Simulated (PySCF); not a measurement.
**Geometry relaxation of C3H5NS**

System: C3H5NS, SMILES N#CCCS.
Method: PBE0-D3(BJ)/def2-SVP geometry optimisation from a GFN2-xTB Hessian, gas phase (PySCF 2.14.0).

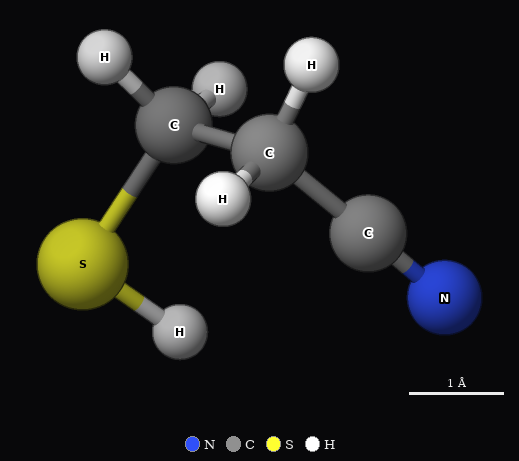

Figure 1. The starting structure (ball-and-stick view, seen at a tilt). Bond lengths as drawn: C–C 1.44 to 1.53 Å, C–H 1.09 Å, C–N 1.14 Å, C–S 1.83 Å and H–S 1.33 Å.

The input
```
{"job": {"kind": "geom", "xc": "PBE0", "basis": "def2-SVP", "d3": "d3bj", "grid": 1, "maxiter": 40}, "charge": 0, "multiplicity": 1}
N     -1.568486     1.981434    -0.103228
C     -1.176452     0.944198     0.173004
C     -0.643601    -0.357441     0.489766
C      0.552098    -0.689174    -0.404052
S      2.004916     0.359413    -0.036282
H     -1.432640    -1.101723     0.345013
H     -0.340891    -0.366170     1.540848
H      0.302036    -0.573172    -1.458799
H      0.887353    -1.709621    -0.222074
H      1.424551     1.516910    -0.346723
```

The first line tells a small driver script what to run in PySCF; the rest is the geometry in Å.

Launch command:
```bash
OMP_NUM_THREADS=1 python <driver script> task.json out
```

What the program printed
```
step      E/eV     max force
  0    -15501.23989   1.9310
  1    -15501.28491   0.2423
  2    -15501.28512   0.1421
  3    -15501.28701   0.0254
  4    -15501.28716   0.0340
  5    -15501.28720   0.0116
```

Trajectory as extended XYZ (Å, eV, eV/Å), 6 frames, from step=0 to step=5
```
10
Properties=species:S:1:pos:R:3:forces:R:3 step=0 energy=-15501.23989
N    -1.5685    1.9814   -0.1032   -0.6510   1.7540  -0.4780
C    -1.1765    0.9442    0.1730    0.3560  -1.1790   0.4350
C    -0.6436   -0.3574    0.4898    0.3200  -0.3420  -0.3140
C     0.5521   -0.6892   -0.4041    0.3080   0.6470   0.4180
S     2.0049    0.3594   -0.0363    0.2010  -0.6210   0.1030
H    -1.4326   -1.1017    0.3450   -0.2380  -0.2010   0.0380
H    -0.3409   -0.3662    1.5408    0.0390  -0.0840   0.2450
H     0.3020   -0.5732   -1.4588   -0.1520  -0.1340  -0.2950
H     0.8874   -1.7096   -0.2221    0.0610  -0.3230   0.0080
H     1.4246    1.5169   -0.3467   -0.2430   0.4830  -0.1600
10
Properties=species:S:1:pos:R:3:forces:R:3 step=1 energy=-15501.28491
N    -1.5496    2.0401   -0.0061   -0.0370   0.1020  -0.0260
C    -1.1734    0.9703    0.2198    0.0030  -0.0480   0.0100
C    -0.6591   -0.3695    0.4692    0.0430  -0.0810   0.1170
C     0.5779   -0.6800   -0.3748   -0.0110   0.0170  -0.1070
S     2.0015    0.3957   -0.0407   -0.1080   0.1780  -0.0670
H    -1.4622   -1.0968    0.2518    0.0550   0.0320   0.0290
H    -0.4130   -0.4514    1.5436   -0.0460  -0.0020  -0.1130
H     0.3284   -0.6511   -1.4491    0.0340  -0.0320   0.1010
H     0.9272   -1.6981   -0.1425   -0.0270   0.0420  -0.0230
H     1.4311    1.5455   -0.4938    0.0950  -0.2080   0.0800
10
Properties=species:S:1:pos:R:3:forces:R:3 step=2 energy=-15501.28512
N    -1.5880    2.0248   -0.0471   -0.0040   0.0110   0.0000
C    -1.1902    0.9665    0.1994    0.0170   0.0070  -0.0070
C    -0.6467   -0.3587    0.4727    0.0010   0.0220  -0.0210
C     0.5741   -0.6760   -0.3900   -0.0070  -0.0540  -0.0290
S     2.0193    0.3658   -0.0562    0.0570  -0.0920   0.0630
H    -1.4414   -1.1014    0.2968   -0.0250  -0.0270  -0.0170
H    -0.3796   -0.4088    1.5385    0.0170  -0.0120   0.0580
H     0.3145   -0.6363   -1.4586   -0.0050   0.0050   0.0060
H     0.9060   -1.7029   -0.1752   -0.0020   0.0190   0.0020
H     1.4410    1.5317   -0.4029   -0.0480   0.1210  -0.0570
10
Properties=species:S:1:pos:R:3:forces:R:3 step=3 energy=-15501.28701
N    -1.5742    2.0312   -0.0293   -0.0030   0.0060  -0.0020
C    -1.1848    0.9679    0.2091    0.0040  -0.0040   0.0040
C    -0.6525   -0.3641    0.4726    0.0030   0.0050  -0.0100
C     0.5751   -0.6763   -0.3836   -0.0020   0.0040   0.0250
S     2.0103    0.3788   -0.0421    0.0020   0.0030   0.0050
H    -1.4494   -1.1014    0.2786   -0.0070  -0.0040  -0.0040
H    -0.3950   -0.4293    1.5414    0.0030  -0.0040   0.0090
H     0.3217   -0.6388   -1.4529   -0.0040  -0.0010  -0.0180
H     0.9133   -1.6992   -0.1639    0.0030  -0.0060   0.0000
H     1.4444    1.5359   -0.4523    0.0010   0.0010  -0.0080
10
Properties=species:S:1:pos:R:3:forces:R:3 step=4 energy=-15501.28716
N    -1.5672    2.0362   -0.0166    0.0070  -0.0210   0.0030
C    -1.1818    0.9699    0.2156   -0.0060   0.0120  -0.0030
C    -0.6555   -0.3663    0.4714   -0.0040  -0.0010   0.0120
C     0.5767   -0.6761   -0.3791   -0.0020  -0.0020  -0.0110
S     2.0064    0.3873   -0.0385   -0.0170   0.0250  -0.0110
H    -1.4541   -1.0997    0.2655    0.0110   0.0100   0.0040
H    -0.4050   -0.4417    1.5421   -0.0070   0.0030  -0.0180
H     0.3267   -0.6445   -1.4504    0.0050   0.0000   0.0140
H     0.9188   -1.6971   -0.1545   -0.0020   0.0040  -0.0010
H     1.4439    1.5367   -0.4780    0.0140  -0.0290   0.0110
10
Properties=species:S:1:pos:R:3:forces:R:3 step=5 energy=-15501.28720
N    -1.5710    2.0339   -0.0204    0.0000   0.0000   0.0000
C    -1.1834    0.9690    0.2142    0.0010  -0.0020  -0.0010
C    -0.6547   -0.3656    0.4721    0.0000   0.0010   0.0010
C     0.5761   -0.6757   -0.3801   -0.0010   0.0000   0.0030
S     2.0077    0.3845   -0.0381   -0.0050   0.0100  -0.0030
H    -1.4525   -1.1002    0.2695    0.0020   0.0020   0.0010
H    -0.4023   -0.4382    1.5420   -0.0020   0.0000  -0.0030
H     0.3256   -0.6411   -1.4507    0.0000  -0.0010  -0.0010
H     0.9166   -1.6975   -0.1580    0.0000  -0.0010   0.0010
H     1.4467    1.5355   -0.4730    0.0050  -0.0100   0.0030
```

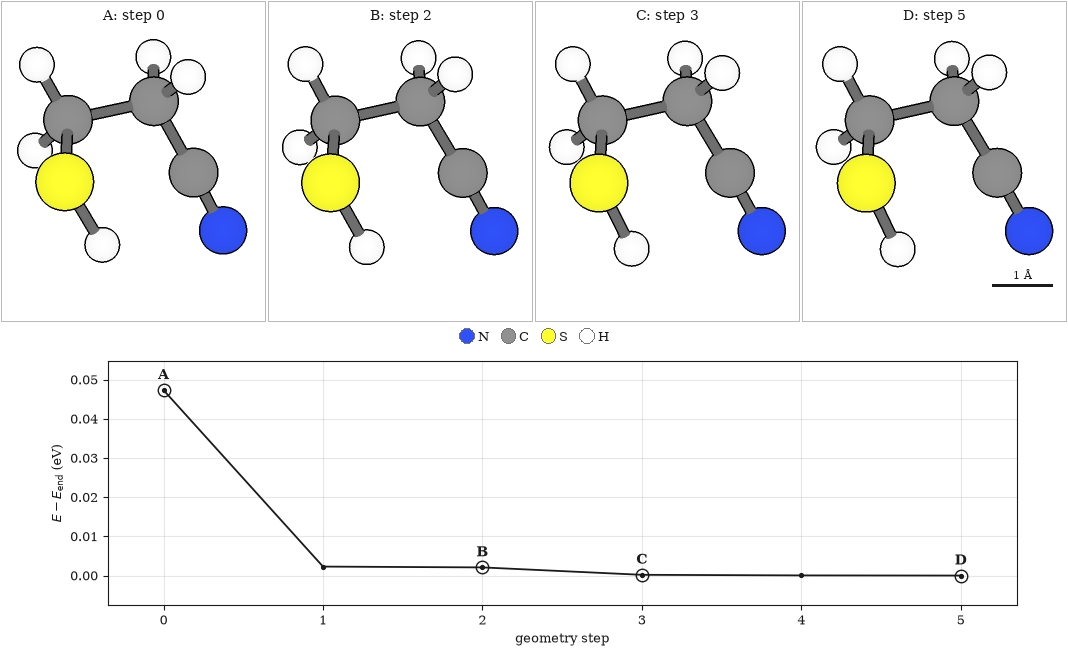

Figure 2. Frames of the relaxation (ball-and-stick view, seen at a tilt) above the curves, on which the letters mark them (steps are counted from 0).

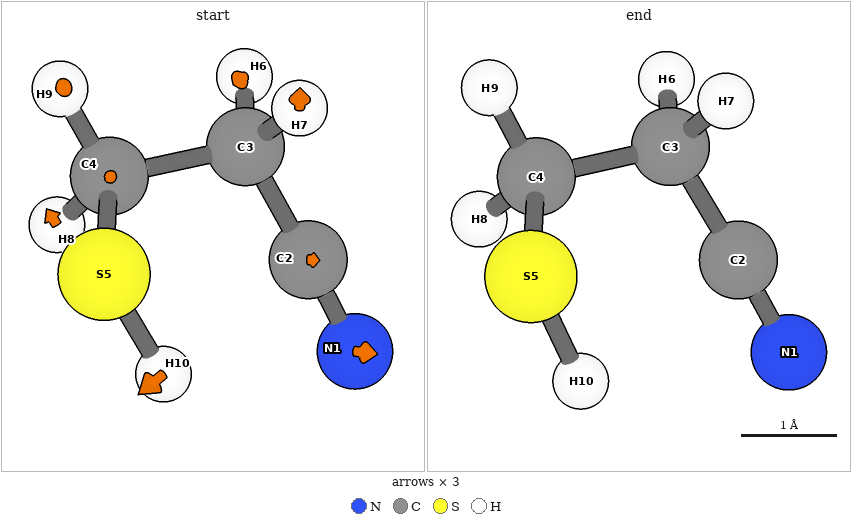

Figure 3. Before (left) and after (right) the relaxation, at one scale (ball-and-stick view, seen at a tilt). The orange arrows give the displacements, magnified 3 times. After 5 geometry steps the energy has fallen by 0.047 eV. The largest force component goes from 1.8 to 0.01 eV/Å. The largest move after the best rigid fit is that of H10, 0.13 Å. By element the largest moves are H 0.13 Å, N 0.10 Å, C 0.05 Å, S 0.03 Å. Distances before and after: S5–H10 1.332 → 1.352 Å, C2–C3 1.442 → 1.458 Å, C4–S5 1.829 → 1.814 Å, N1–C2 1.143 → 1.157 Å. Among the angles that change: H8–C4–H9 109.4° → 107.2°, C3–C4–S5 112.3° → 114.3°. (Atoms are counted from 1 in the order of the input.)

Summary

- outcome: converged
- total energy: −569.661802 hartree
- hardware: 1 CPU thread, shared host
- wall time: 18 s
- peak memory: 0.39 GiB

Hardware: one thread of Arm Neoverse V2. The machine was shared with other jobs.
